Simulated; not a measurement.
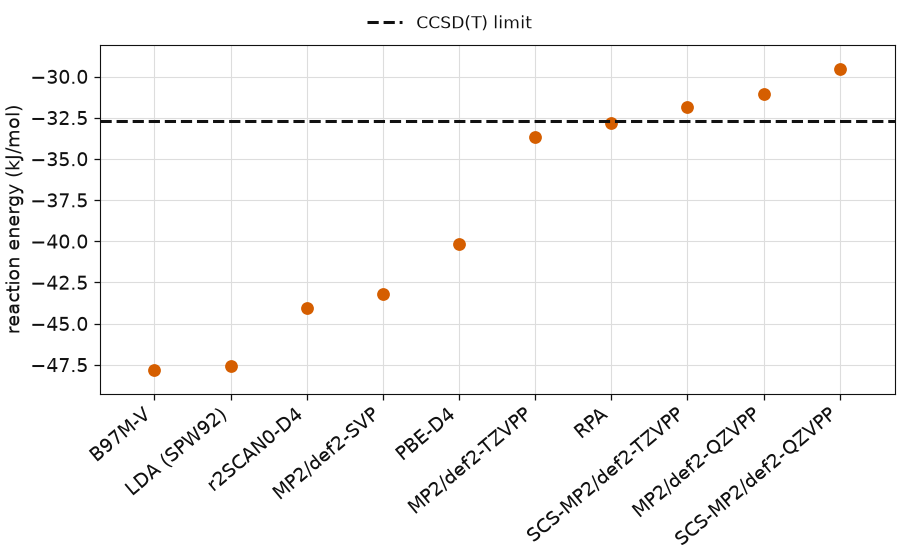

Electronic reaction energy of CH₇SbSi ([SiH3][CH2][SbH2]) + SiH₂Cl₂ (Cl[SiH2]Cl) → CH₆Cl₂Si₂ ([SiH3]C[SiH](Cl)Cl) + SbH₃ ([SbH3]) (SMILES in brackets) at several levels (functionals in def2-TZVPP unless a basis is named), isolated molecules at PBE0-D4 triple-zeta geometries, minima by their frequencies, no zero-point or thermal terms. The line is frozen-core CCSD(T) at the basis limit (MP2 extrapolated from triple and quadruple zeta, plus CCSD(T) less MP2 in a smaller set). RPA holds a correlation term that converges slowly with the basis, so part of the distance to the limit is basis error. The distance of MP2/def2-SVP, MP2/def2-TZVPP, SCS-MP2/def2-TZVPP, MP2/def2-QZVPP and SCS-MP2/def2-QZVPP to the limit includes basis error. Core potentials past Kr.

Question: What do zero-point energy and temperature add?

Answer: Zero-point change −4.8 kJ/mol; at 298.15 K and 1 bar the CCSD(T) limit plus thermal terms gives an enthalpy of reaction of −35.6 and a free energy of −31.7 kJ/mol (harmonic PBE0-D4 modes, ideal gas).

Question: Give the values.

Answer:
```
             level  kJ/mol  less CCSD(T) limit
            B97M-V   −47.8               −15.1
       LDA (SPW92)   −47.5               −14.8
        r2SCAN0-D4   −44.0               −11.3
      MP2/def2-SVP   −43.2               −10.5
            PBE-D4   −40.2                −7.4
    MP2/def2-TZVPP   −33.7                −0.9
               RPA   −32.8                −0.1
SCS-MP2/def2-TZVPP   −31.8                 0.9
    MP2/def2-QZVPP   −31.1                 1.7
SCS-MP2/def2-QZVPP   −29.6                 3.2
     CCSD(T) limit   −32.7                 0.0
```

Caveats: outer-core shells are correlated without core-valence functions, which makes the correlated values less sure; spin-orbit coupling is left out, and with Sb it can shift these values; one conformer of each flexible molecule.
